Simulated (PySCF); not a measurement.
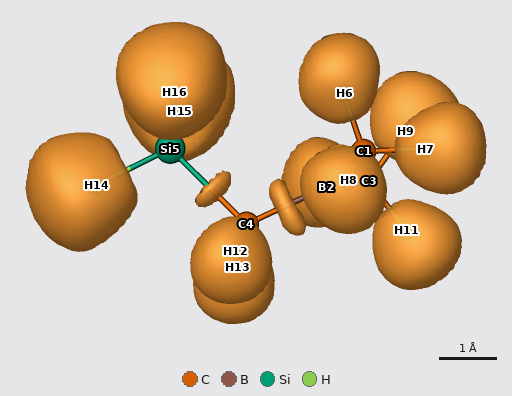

C3H11BSi (SMILES CB(C)C[SiH3]). Isosurface of the electron localisation function at 0.9 (orange), seen from one side. Core shells and regions of very low density are left out.

Geometry: GFN2-xTB.

These are results of CAM-B3LYP/def2-SVPD, SCF density, gas phase (PySCF), not measurements.

The calculation's input:

```
{"job": {"kind": "uv", "xc": "CAM-B3LYP", "basis": "def2-SVPD", "nstates": 8, "ntriplets": 3}, "charge": 0, "multiplicity": 1}
C     -1.258577     1.406963    -0.206880
B     -0.600292    -0.025758    -0.311474
C     -1.403424    -1.299811     0.165661
C      0.864360    -0.177512    -0.826223
Si     2.078298     0.022767     0.635329
H     -0.991777     1.837755     0.759676
H     -2.345832     1.391507    -0.245712
H     -0.905150     2.105980    -0.962437
H     -2.114718    -1.087524     0.961682
H     -0.760382    -2.114340     0.493599
H     -1.988228    -1.685110    -0.671088
H      1.140083     0.570934    -1.569578
H      1.061017    -1.157314    -1.262831
H      3.445160    -0.161901     0.133836
H      1.809040    -0.978382     1.671681
H      1.962825     1.360690     1.223351
```

Command:

```sh
OMP_NUM_THREADS=1 python probes_run.py task.json out
```

Describe the localisation domains.

Answer. At this value the surface marks out three regions between bonded B–C atoms (shared pairs), one region between bonded C–Si atoms (shared pairs) and eleven regions around hydrogen nuclei.

Values along some short contacts:
C–B (1.56 Å): the ELF peaks at about 0.95 between the atoms, as expected for localised, covalent bonding. C–Si (1.91 Å): the ELF peaks at about 0.95 between the atoms, as expected for a shared electron pair.

Cost: the TDDFT CAM-B3LYP/def2-SVPD run behind this (16 atoms in its input) took 63 s on one thread of Arm Neoverse N1, with a peak memory of 0.88 GiB. The host was shared, so the time is rough.
